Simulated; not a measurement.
**Run report: Mo16H, molecular dynamics (part 1 of 3)**

System: Mo16H (defect cell, 17 atoms in the cell).
Method: DFT LDA, scalar-relativistic, plane waves, PAW, no spin polarisation.

One setting was made poor on purpose. It belongs to a series of runs on one base structure; here: dynamics from the start.

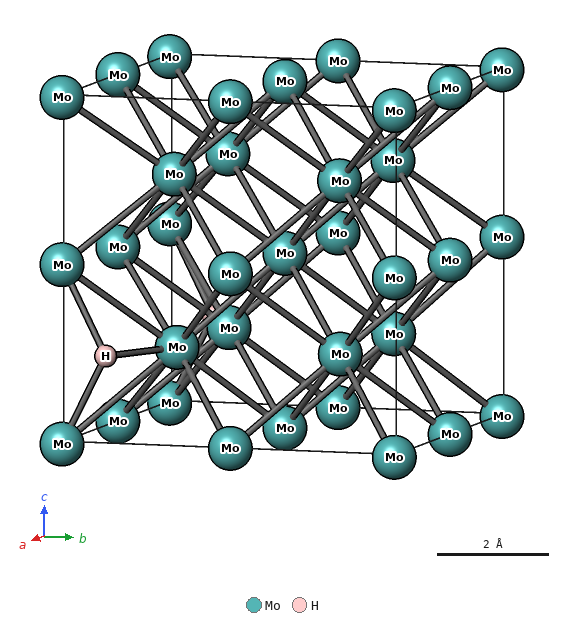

*The structure as given in the input (ball-and-stick view of the cell of the calculation, seen slightly off an axis). An atom can appear more than once, as a periodic image.*

**Input**
```yaml
crystal:
  lattice:
    - [6.3, 0.0, 0.0]
    - [0.0, 6.3, 0.0]
    - [0.0, 0.0, 6.3]
  atoms:
    - { symbol: Mo, position: [8.676e-05, -0.00569869, -0.00844673] }
    - { symbol: Mo, position: [0.5000868, 0.00024299, -0.00100514] }
    - { symbol: Mo, position: [8.848e-05, 0.50089962, -0.00149192] }
    - { symbol: Mo, position: [8.664e-05, -0.00571224, 0.50902428] }
    - { symbol: Mo, position: [0.25888947, 0.25676491, 0.25027384] }
    - { symbol: Mo, position: [0.50008906, 0.50308671, -0.00150938] }
    - { symbol: Mo, position: [0.50008725, 0.000243, 0.50155475] }
    - { symbol: Mo, position: [0.74129477, 0.25676071, 0.25027405] }
    - { symbol: Mo, position: [8.785e-05, 0.50088526, 0.50203975] }
    - { symbol: Mo, position: [0.25188114, 0.75010656, 0.25027806] }
    - { symbol: Mo, position: [0.25134262, 0.25076346, 0.75027273] }
    - { symbol: Mo, position: [0.50008809, 0.50308207, 0.50205495] }
    - { symbol: Mo, position: [0.74829145, 0.75010363, 0.25027858] }
    - { symbol: Mo, position: [0.7488307, 0.25076302, 0.75027234] }
    - { symbol: Mo, position: [0.25179645, 0.74796411, 0.75027607] }
    - { symbol: Mo, position: [0.74837511, 0.7479648, 0.75027713] }
    - { symbol: H, position: [9.424e-05, 0.12559158, 0.25029164] }
basis:
  ecutwfc: 150.0
kpoints:
  mp_grid: { grid: [2, 2, 2] }
hamiltonian:
  xc: lda
scf:
  occupations: { method: fermi_dirac, width: 0.05 }
  lower_state_search: "off"
  max_iter: 60
md:
  timestep: 0.5
  n_steps: 200
  ensemble: nve
  temperature: 1200.0
  initial_velocities: maxwell_boltzmann
  seed: 39977
```

Run as:
```bash
dft run input.yaml --threads 2 --pin off --max-ram 5120MiB --backend cpu --events-out ev --progress --plain --runs-dir out
```

**Log**
```
Warning: md: disabling space-group detection — thermal motion breaks the input geometry's symmetry, so no spatial operation reduces the k-mesh or symmetrises the density; time reversal is kept, so that k and −k are solved as one point where they differ and the mesh holds both, and exact exchange and, on two spinor components, a DFT+U term hold to it where the run has them: on two components no moment then forms, and a state that bears one, which a typed moment (crystal.atoms[].spin; refused beside efield: under a hybrid functional) reaches, can lie lower, under hf by electronvolts; crystal.symmetry.detect: false (a key that needs symmetry detection or time reversal refuses this as the deck is read) with time_reversal: false beside it drops time reversal too
Warning: basis.ecutwfc = 150 eV is below the records' recommended 420 eV, and the density's cutoff is lower with it unless basis.ecutrho_ratio is high enough to keep the records' density cutoff: compare with a run at a higher cutoff
Engine: dft, x86_64-unknown-linux-gnu
Pseudopotentials: kind: paw
Pseudopotential: Mo, paw, valence charge 14, recommended cutoff 420 eV (normal), Mo.paw
Pseudopotential: H, paw, valence charge 1, recommended cutoff 420 eV (normal), H.paw
Functional definition: SPW92
  exchange = slater_x
  correlation = pw_c
Crystal: 17 atoms, lattice volume = 250.047 Å³
Basis set: ecut = 150 eV, 1021 PW (Γ)
Bands: 135, of which v1, the nominal top of the filled ones, is band 113 counted from 1 (112 counted from 0)
Symmetry: 1 space group operations
k-points: 8
Non-local potential: Mo, projectors of the file, l = 0: 3, l = 1: 2, l = 2: 2, l = 3: 1
Non-local potential: H, projectors of the file, l = 0: 2, l = 1: 1
PAW form: soft (Blöchl's): semilocal exchange-correlation on the pseudo side does not see the compensation charge
PAW frozen core: Mo, regenerated for the run's functional, and the local potential with it (the file was generated under x = pbe(κ = 0.804, μ = 0.2195149727645171), c = pbe(β = 0.06672455060314922))
PAW one-centre angular grid: Mo, 590 points (default); XC on 64 Gauss nodes
PAW one-centre angular grid: H, 110 points (default); XC on 64 Gauss nodes
Initial density: superposition of atomic densities (neutral atoms: chi_scale 0, normalization atom), corrected by the library's trained network
Initial wavefunctions: pseudopotential atomic-orbital guess
Functional: x = slater, c = lda
SCF iter   1: F=—  HF=-77248.267993 eV  |F-HF|=—  |Δ(HF+E_count)|=         —  Δρ=2.10e-1  dr2=6.78e1  ethr=1.77e-3  ⟨swp⟩=4.0  Hψ=3778  notcnv=0
preconditioner: auto → Kerker (q_TF=auto, 2.681 Å⁻¹)  [metal: Δε(μ)=0.076 eV  Ē_g=4.981 eV  σ=0.050 eV  W_gap=0.36  n_scr=80 (ndim 8)  ℏωp=23.1 eV  f_vac=0.000  D(μ)=11.11/eV (n_scr^D=92)]
SCF iter   2: F=—  HF=-77219.848484 eV  |F-HF|=—  |Δ(HF+E_count)|=    2.84e1  Δρ=1.15e-1  dr2=1.98e1  ethr=1.77e-3  ⟨swp⟩=2.0  Hψ=2281  notcnv=0  defer=47
SCF iter   3: F=—  HF=-77208.539722 eV  |F-HF|=—  |Δ(HF+E_count)|=    1.13e1  Δρ=6.93e-3  dr2=4.96e-2  ethr=1.77e-3  ⟨swp⟩=3.8  Hψ=2311  notcnv=0  defer=43
SCF iter   4: F=—  HF=-77208.564957 eV  |F-HF|=—  |Δ(HF+E_count)|=   2.52e-2  Δρ=1.16e-3  dr2=2.29e-3  ethr=2.21e-5  ⟨swp⟩=2.6  Hψ=2242  notcnv=0  defer=15
SCF iter   5: F=—  HF=-77208.564355 eV  |F-HF|=—  |Δ(HF+E_count)|=   6.03e-4  Δρ=1.80e-4  dr2=6.23e-5  ethr=1.02e-6  ⟨swp⟩=2.0  Hψ=1446  notcnv=0  defer=15
SCF iter   6: F=—  HF=-77208.564339 eV  |F-HF|=—  |Δ(HF+E_count)|=   1.60e-5  Δρ=2.39e-5  dr2=9.10e-7  ethr=2.77e-8  ⟨swp⟩=2.0  Hψ=1456  notcnv=0  defer=15
SCF iter   7: F=—  HF=-77208.564334 eV  |F-HF|=—  |Δ(HF+E_count)|=   4.68e-6  Δρ=3.53e-6  dr2=3.70e-8  ethr=4.04e-10  ⟨swp⟩=2.0  Hψ=1412  notcnv=0  defer=15
SCF iter   8: F=-77208.564334 eV  HF=-77208.564334 eV  |F-HF|=1.19e-9  |Δ(HF+E_count)|=   7.39e-9  Δρ=5.93e-7  dr2=1.63e-9  ethr=7.56e-12  ⟨swp⟩=4.0  Hψ=2690  notcnv=0
SCF 1 converged in 8 iterations: F = -77208.564334 eV  dr2 = 1.63e-9
  greatest PAW one-centre occupation: 1.173 electrons in one spin orbital (limit 2), on the Mo atom at site 0 (counted from 0), in its partial waves of l = 1
NSCF: frozen V_eff on 8 k-points
md step     0: t =     0.00 fs  T =  1200.0 K  F+E_penalty+E_count = -77208.56433392 eV  E_kin = 2.481792 eV  conserved = -77206.08254194 eV  (8 SCF iters)
Initial density: handed on by an earlier stage of this run
Initial wavefunctions: those handed on with the density
iter 1 solved again at ethr=1.92e-6 eV; its pass at ethr=3.10e-3 eV (dr2=4.31e-3 eV) is discarded
SCF iter   1: F=—  HF=-77208.569451 eV  |F-HF|=—  |Δ(HF+E_count)|=         —  Δρ=1.75e-3  dr2=4.23e-3  ethr=1.92e-6  ⟨swp⟩=2.5  Hψ=3901  notcnv=0
preconditioner: auto → Kerker (q_TF=auto, 2.681 Å⁻¹)  [metal: Δε(μ)=0.025 eV  Ē_g=4.349 eV  σ=0.050 eV  W_gap=0.12  n_scr=80 (ndim 8)  ℏωp=23.1 eV  f_vac=0.000  D(μ)=14.34/eV (n_scr^D=146)]
SCF iter   2: F=—  HF=-77208.568177 eV  |F-HF|=—  |Δ(HF+E_count)|=   1.27e-3  Δρ=9.48e-4  dr2=1.40e-3  ethr=1.88e-6  ⟨swp⟩=1.0  Hψ=1080  notcnv=0
SCF iter   3: F=—  HF=-77208.567687 eV  |F-HF|=—  |Δ(HF+E_count)|=   4.90e-4  Δρ=7.13e-5  dr2=3.85e-5  ethr=6.20e-7  ⟨swp⟩=2.0  Hψ=1852  notcnv=0
SCF iter   4: F=—  HF=-77208.567676 eV  |F-HF|=—  |Δ(HF+E_count)|=   1.06e-5  Δρ=1.27e-5  dr2=6.00e-7  ethr=1.71e-8  ⟨swp⟩=2.0  Hψ=1470  notcnv=0
SCF iter   5: F=—  HF=-77208.567680 eV  |F-HF|=—  |Δ(HF+E_count)|=   3.78e-6  Δρ=2.96e-6  dr2=3.46e-8  ethr=2.67e-10  ⟨swp⟩=2.5  Hψ=1696  notcnv=0
SCF iter   6: F=-77208.567680 eV  HF=-77208.567680 eV  |F-HF|=6.40e-10  |Δ(HF+E_count)|=   7.12e-9  Δρ=4.66e-7  dr2=8.56e-10  ethr=7.56e-12  ⟨swp⟩=4.2  Hψ=2731  notcnv=0
SCF 2 converged in 6 iterations: F = -77208.567680 eV  dr2 = 8.56e-10
  greatest PAW one-centre occupation: 1.173 electrons in one spin orbital (limit 2), on the Mo atom at site 4 (counted from 0), in its partial waves of l = 1
md step     1: t =     0.50 fs  T =  1201.6 K  F+E_penalty+E_count = -77208.56768014 eV  E_kin = 2.485141 eV  conserved = -77206.08253958 eV  (6 SCF iters)
[... from here on the SCF iterations and repeated set-up lines of each step are left out, up to the last step ...]
SCF 3 converged in 6 iterations: F = -77208.570561 eV  dr2 = 9.18e-10
md step     2: t =     1.00 fs  T =  1203.0 K  F+E_penalty+E_count = -77208.57056106 eV  E_kin = 2.488028 eV  conserved = -77206.08253331 eV  (6 SCF iters)
md step     3: t =     1.50 fs  T =  1204.2 K  F+E_penalty+E_count = -77208.57307239 eV  E_kin = 2.490549 eV  conserved = -77206.08252365 eV  (6 SCF iters)
md step     4: t =     2.00 fs  T =  1205.3 K  F+E_penalty+E_count = -77208.57536523 eV  E_kin = 2.492854 eV  conserved = -77206.08251112 eV  (6 SCF iters)
md step     5: t =     2.50 fs  T =  1206.5 K  F+E_penalty+E_count = -77208.57763736 eV  E_kin = 2.495141 eV  conserved = -77206.08249645 eV  (3 SCF iters)
md step     6: t =     3.00 fs  T =  1207.7 K  F+E_penalty+E_count = -77208.58012254 eV  E_kin = 2.497642 eV  conserved = -77206.08248028 eV  (2 SCF iters)
md step     7: t =     3.50 fs  T =  1209.1 K  F+E_penalty+E_count = -77208.58307831 eV  E_kin = 2.500615 eV  conserved = -77206.08246345 eV  (3 SCF iters)
md step     8: t =     4.00 fs  T =  1210.9 K  F+E_penalty+E_count = -77208.58677311 eV  E_kin = 2.504326 eV  conserved = -77206.08244710 eV  (2 SCF iters)
md step     9: t =     4.50 fs  T =  1213.2 K  F+E_penalty+E_count = -77208.59147333 eV  E_kin = 2.509041 eV  conserved = -77206.08243186 eV  (3 SCF iters)
md step    10: t =     5.00 fs  T =  1216.1 K  F+E_penalty+E_count = -77208.59743084 eV  E_kin = 2.515013 eV  conserved = -77206.08241820 eV  (6 SCF iters)
md step    11: t =     5.50 fs  T =  1219.7 K  F+E_penalty+E_count = -77208.60487156 eV  E_kin = 2.522465 eV  conserved = -77206.08240690 eV  (3 SCF iters)
md step    12: t =     6.00 fs  T =  1224.1 K  F+E_penalty+E_count = -77208.61398544 eV  E_kin = 2.531587 eV  conserved = -77206.08239847 eV  (2 SCF iters)
md step    13: t =     6.50 fs  T =  1229.4 K  F+E_penalty+E_count = -77208.62491816 eV  E_kin = 2.542525 eV  conserved = -77206.08239335 eV  (3 SCF iters)
md step    14: t =     7.00 fs  T =  1235.6 K  F+E_penalty+E_count = -77208.63776483 eV  E_kin = 2.555373 eV  conserved = -77206.08239209 eV  (2 SCF iters)
md step    15: t =     7.50 fs  T =  1242.7 K  F+E_penalty+E_count = -77208.65256572 eV  E_kin = 2.570171 eV  conserved = -77206.08239459 eV  (3 SCF iters)
md step    16: t =     8.00 fs  T =  1250.8 K  F+E_penalty+E_count = -77208.66930416 eV  E_kin = 2.586904 eV  conserved = -77206.08240057 eV  (2 SCF iters)
md step    17: t =     8.50 fs  T =  1259.8 K  F+E_penalty+E_count = -77208.68790644 eV  E_kin = 2.605497 eV  conserved = -77206.08240993 eV  (2 SCF iters)
md step    18: t =     9.00 fs  T =  1269.6 K  F+E_penalty+E_count = -77208.70824373 eV  E_kin = 2.625821 eV  conserved = -77206.08242273 eV  (3 SCF iters)
md step    19: t =     9.50 fs  T =  1280.2 K  F+E_penalty+E_count = -77208.73013566 eV  E_kin = 2.647697 eV  conserved = -77206.08243875 eV  (2 SCF iters)
md step    20: t =    10.00 fs  T =  1291.4 K  F+E_penalty+E_count = -77208.75335563 eV  E_kin = 2.670898 eV  conserved = -77206.08245733 eV  (6 SCF iters)
md step    21: t =    10.50 fs  T =  1303.2 K  F+E_penalty+E_count = -77208.77763748 eV  E_kin = 2.695160 eV  conserved = -77206.08247796 eV  (3 SCF iters)
md step    22: t =    11.00 fs  T =  1315.3 K  F+E_penalty+E_count = -77208.80268352 eV  E_kin = 2.720184 eV  conserved = -77206.08249992 eV  (2 SCF iters)
md step    23: t =    11.50 fs  T =  1327.6 K  F+E_penalty+E_count = -77208.82817374 eV  E_kin = 2.745651 eV  conserved = -77206.08252263 eV  (3 SCF iters)
md step    24: t =    12.00 fs  T =  1339.9 K  F+E_penalty+E_count = -77208.85377580 eV  E_kin = 2.771230 eV  conserved = -77206.08254560 eV  (2 SCF iters)
md step    25: t =    12.50 fs  T =  1352.2 K  F+E_penalty+E_count = -77208.87915593 eV  E_kin = 2.796588 eV  conserved = -77206.08256804 eV  (3 SCF iters)
md step    26: t =    13.00 fs  T =  1364.2 K  F+E_penalty+E_count = -77208.90398975 eV  E_kin = 2.821401 eV  conserved = -77206.08258913 eV  (2 SCF iters)
md step    27: t =    13.50 fs  T =  1375.8 K  F+E_penalty+E_count = -77208.92797277 eV  E_kin = 2.845364 eV  conserved = -77206.08260827 eV  (3 SCF iters)
md step    28: t =    14.00 fs  T =  1386.8 K  F+E_penalty+E_count = -77208.95082972 eV  E_kin = 2.868205 eV  conserved = -77206.08262497 eV  (2 SCF iters)
md step    29: t =    14.50 fs  T =  1397.2 K  F+E_penalty+E_count = -77208.97232218 eV  E_kin = 2.889683 eV  conserved = -77206.08263919 eV  (3 SCF iters)
md step    30: t =    15.00 fs  T =  1406.9 K  F+E_penalty+E_count = -77208.99225373 eV  E_kin = 2.909603 eV  conserved = -77206.08265046 eV  (6 SCF iters)
md step    31: t =    15.50 fs  T =  1415.7 K  F+E_penalty+E_count = -77209.01047248 eV  E_kin = 2.927814 eV  conserved = -77206.08265850 eV  (3 SCF iters)
md step    32: t =    16.00 fs  T =  1423.6 K  F+E_penalty+E_count = -77209.02687068 eV  E_kin = 2.944207 eV  conserved = -77206.08266374 eV  (3 SCF iters)
md step    33: t =    16.50 fs  T =  1430.6 K  F+E_penalty+E_count = -77209.04138164 eV  E_kin = 2.958715 eV  conserved = -77206.08266647 eV  (2 SCF iters)
md step    34: t =    17.00 fs  T =  1436.7 K  F+E_penalty+E_count = -77209.05397471 eV  E_kin = 2.971307 eV  conserved = -77206.08266726 eV  (3 SCF iters)
md step    35: t =    17.50 fs  T =  1441.9 K  F+E_penalty+E_count = -77209.06464891 eV  E_kin = 2.981982 eV  conserved = -77206.08266647 eV  (2 SCF iters)
md step    36: t =    18.00 fs  T =  1446.1 K  F+E_penalty+E_count = -77209.07342659 eV  E_kin = 2.990762 eV  conserved = -77206.08266450 eV  (3 SCF iters)
md step    37: t =    18.50 fs  T =  1449.4 K  F+E_penalty+E_count = -77209.08034794 eV  E_kin = 2.997686 eV  conserved = -77206.08266145 eV  (2 SCF iters)
md step    38: t =    19.00 fs  T =  1451.9 K  F+E_penalty+E_count = -77209.08546736 eV  E_kin = 3.002810 eV  conserved = -77206.08265754 eV  (3 SCF iters)
md step    39: t =    19.50 fs  T =  1453.6 K  F+E_penalty+E_count = -77209.08885200 eV  E_kin = 3.006199 eV  conserved = -77206.08265312 eV  (2 SCF iters)
md step    40: t =    20.00 fs  T =  1454.4 K  F+E_penalty+E_count = -77209.09058232 eV  E_kin = 3.007935 eV  conserved = -77206.08264773 eV  (6 SCF iters)
md step    41: t =    20.50 fs  T =  1454.5 K  F+E_penalty+E_count = -77209.09075399 eV  E_kin = 3.008113 eV  conserved = -77206.08264104 eV  (3 SCF iters)
md step    42: t =    21.00 fs  T =  1453.9 K  F+E_penalty+E_count = -77209.08947983 eV  E_kin = 3.006847 eV  conserved = -77206.08263321 eV  (3 SCF iters)
md step    43: t =    21.50 fs  T =  1452.6 K  F+E_penalty+E_count = -77209.08689064 eV  E_kin = 3.004266 eV  conserved = -77206.08262453 eV  (2 SCF iters)
md step    44: t =    22.00 fs  T =  1450.8 K  F+E_penalty+E_count = -77209.08313349 eV  E_kin = 3.000518 eV  conserved = -77206.08261527 eV  (3 SCF iters)
md step    45: t =    22.50 fs  T =  1448.5 K  F+E_penalty+E_count = -77209.07836686 eV  E_kin = 2.995761 eV  conserved = -77206.08260578 eV  (2 SCF iters)
md step    46: t =    23.00 fs  T =  1445.8 K  F+E_penalty+E_count = -77209.07275252 eV  E_kin = 2.990156 eV  conserved = -77206.08259685 eV  (3 SCF iters)
md step    47: t =    23.50 fs  T =  1442.8 K  F+E_penalty+E_count = -77209.06644466 eV  E_kin = 2.983855 eV  conserved = -77206.08258927 eV  (2 SCF iters)
md step    48: t =    24.00 fs  T =  1439.4 K  F+E_penalty+E_count = -77209.05957765 eV  E_kin = 2.976994 eV  conserved = -77206.08258371 eV  (2 SCF iters)
md step    49: t =    24.50 fs  T =  1435.9 K  F+E_penalty+E_count = -77209.05225420 eV  E_kin = 2.969674 eV  conserved = -77206.08258062 eV  (3 SCF iters)
md step    50: t =    25.00 fs  T =  1432.2 K  F+E_penalty+E_count = -77209.04453595 eV  E_kin = 2.961956 eV  conserved = -77206.08258043 eV  (6 SCF iters)
md step    51: t =    25.50 fs  T =  1428.3 K  F+E_penalty+E_count = -77209.03643801 eV  E_kin = 2.953855 eV  conserved = -77206.08258330 eV  (3 SCF iters)
md step    52: t =    26.00 fs  T =  1424.1 K  F+E_penalty+E_count = -77209.02792878 eV  E_kin = 2.945340 eV  conserved = -77206.08258860 eV  (2 SCF iters)
md step    53: t =    26.50 fs  T =  1419.8 K  F+E_penalty+E_count = -77209.01893520 eV  E_kin = 2.936339 eV  conserved = -77206.08259598 eV  (3 SCF iters)
md step    54: t =    27.00 fs  T =  1415.1 K  F+E_penalty+E_count = -77209.00935308 eV  E_kin = 2.926748 eV  conserved = -77206.08260466 eV  (2 SCF iters)
md step    55: t =    27.50 fs  T =  1410.2 K  F+E_penalty+E_count = -77208.99906128 eV  E_kin = 2.916448 eV  conserved = -77206.08261344 eV  (3 SCF iters)
md step    56: t =    28.00 fs  T =  1404.8 K  F+E_penalty+E_count = -77208.98793800 eV  E_kin = 2.905317 eV  conserved = -77206.08262123 eV  (2 SCF iters)
md step    57: t =    28.50 fs  T =  1398.9 K  F+E_penalty+E_count = -77208.97587741 eV  E_kin = 2.893251 eV  conserved = -77206.08262687 eV  (2 SCF iters)
md step    58: t =    29.00 fs  T =  1392.6 K  F+E_penalty+E_count = -77208.96280469 eV  E_kin = 2.880175 eV  conserved = -77206.08262975 eV  (3 SCF iters)
md step    59: t =    29.50 fs  T =  1385.8 K  F+E_penalty+E_count = -77208.94868815 eV  E_kin = 2.866059 eV  conserved = -77206.08262941 eV  (2 SCF iters)
```

Timing: the LDA dynamics run behind this (17 atoms in its input) took 3.7 min of wall time on 2 threads of Intel Xeon Platinum 8259CL (Skylake/Cascade Lake), with a peak memory of 0.54 GiB. The host was shared, so the time is rough. The program was a development build.
